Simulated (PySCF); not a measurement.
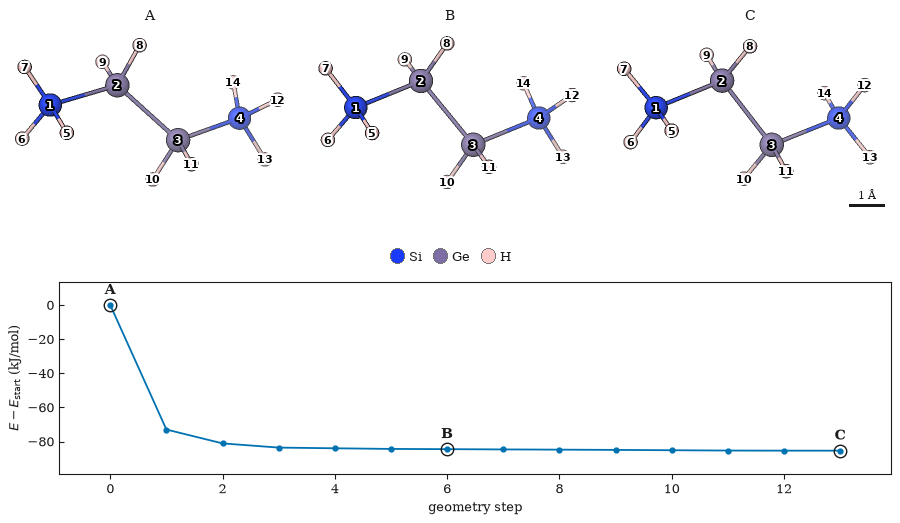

Frames of a relaxation of Ge₂Si₂H₁₀, marked on the history of the run. A ball-and-stick model, seen at a tilt.

The start comes from GFN2-xTB. Its atoms were then displaced at random by about 0.03 Å.

All numbers below come from PBE0-D3(BJ)/def2-SVP geometry optimisation, gas phase (PySCF). 

What happens along the run?

H12 moves most after the best rigid fit: 0.56 Å. Largest moves by element: H 0.56 Å, Ge 0.23 Å, Si 0.20 Å. Some distances before and after: Ge3–Si4 2.195 → 2.383 Å, Si4–H13 1.604 → 1.495 Å, Si1–H7 1.391 → 1.495 Å, Ge2–H9 1.456 → 1.543 Å. Bond angles that change, for instance: Si1–Ge2–Ge3 124.4° → 110.6°, Ge2–Ge3–Si4 121.7° → 110.9°, H8–Ge2–H9 98.3° → 107.7°. Among other motions, groups turn about Ge3–Si4 by about 25°. Over 13 geometry steps the energy falls by 85.3 kJ/mol. Cost: 6.5 min on 1 thread of Intel(R) Xeon(R) Processor @ 2.50GHz, on a shared host. From step 0 to 6: H14 moves most (0.28 Å), energy −84.5 kJ/mol. From step 6 to 13: H atoms move most (0.38 Å), energy −0.89 kJ/mol.

```json
{"step": "0", "E − E(0), kJ/mol": "0.00"}
{"step": "1", "E − E(0), kJ/mol": "-72.96"}
{"step": "2", "E − E(0), kJ/mol": "-81.09"}
{"step": "3", "E − E(0), kJ/mol": "-83.54"}
{"step": "4", "E − E(0), kJ/mol": "-83.95"}
{"step": "5", "E − E(0), kJ/mol": "-84.33"}
{"step": "6", "E − E(0), kJ/mol": "-84.46"}
{"step": "7", "E − E(0), kJ/mol": "-84.62"}
{"step": "8", "E − E(0), kJ/mol": "-84.75"}
{"step": "9", "E − E(0), kJ/mol": "-84.90"}
{"step": "10", "E − E(0), kJ/mol": "-85.09"}
{"step": "11", "E − E(0), kJ/mol": "-85.28"}
{"step": "12", "E − E(0), kJ/mol": "-85.34"}
{"step": "13", "E − E(0), kJ/mol": "-85.35"}
```
